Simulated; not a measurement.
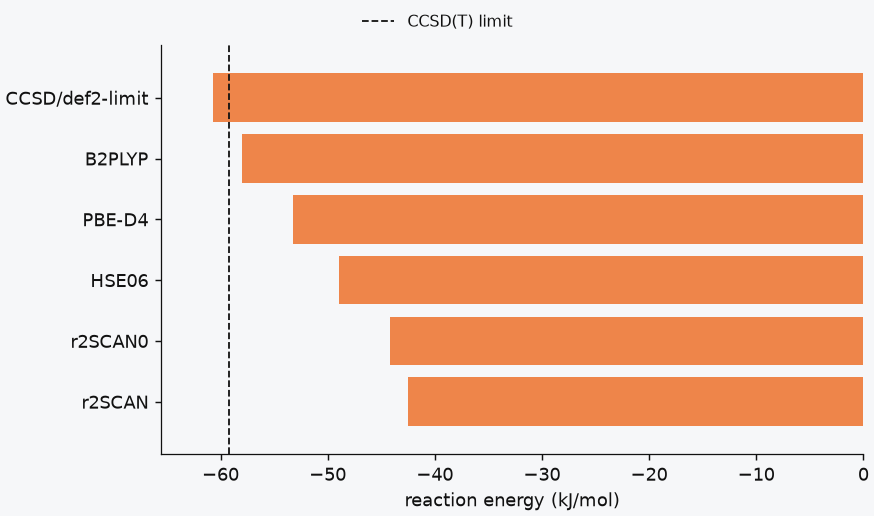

Electronic reaction energy of C₂H₇NSi (C[SiH]1CN1) → C₂H₇NSi (CC[Si]N) [singlet] (SMILES in brackets) at several levels (functionals in def2-TZVPP unless a basis is named), isolated molecules at PBE0-D4 triple-zeta geometries, minima by their frequencies, no zero-point or thermal terms. The line is frozen-core CCSD(T) at the basis limit (MP2 extrapolated from triple and quadruple zeta, plus CCSD(T) less MP2 in a smaller set). B2PLYP holds a correlation term that converges slowly with the basis, so part of the distance to the limit is basis error. No dispersion term is added to B2PLYP, HSE06, r2SCAN0 and r2SCAN.

Question: What range do the values span, the line included?

Answer: From −60.7 kJ/mol (CCSD/def2-limit) to −42.5 kJ/mol (r2SCAN).

Question: Give the values.

Answer:
```csv
level,kJ/mol,less CCSD(T) limit
CCSD/def2-limit,−60.7,−1.5
B2PLYP,−58.0,1.2
PBE-D4,−53.3,5.9
HSE06,−49.0,10.2
r2SCAN0,−44.1,15.0
r2SCAN,−42.5,16.7
CCSD(T) limit,−59.2,0.0
```

Note: one conformer of each flexible molecule.
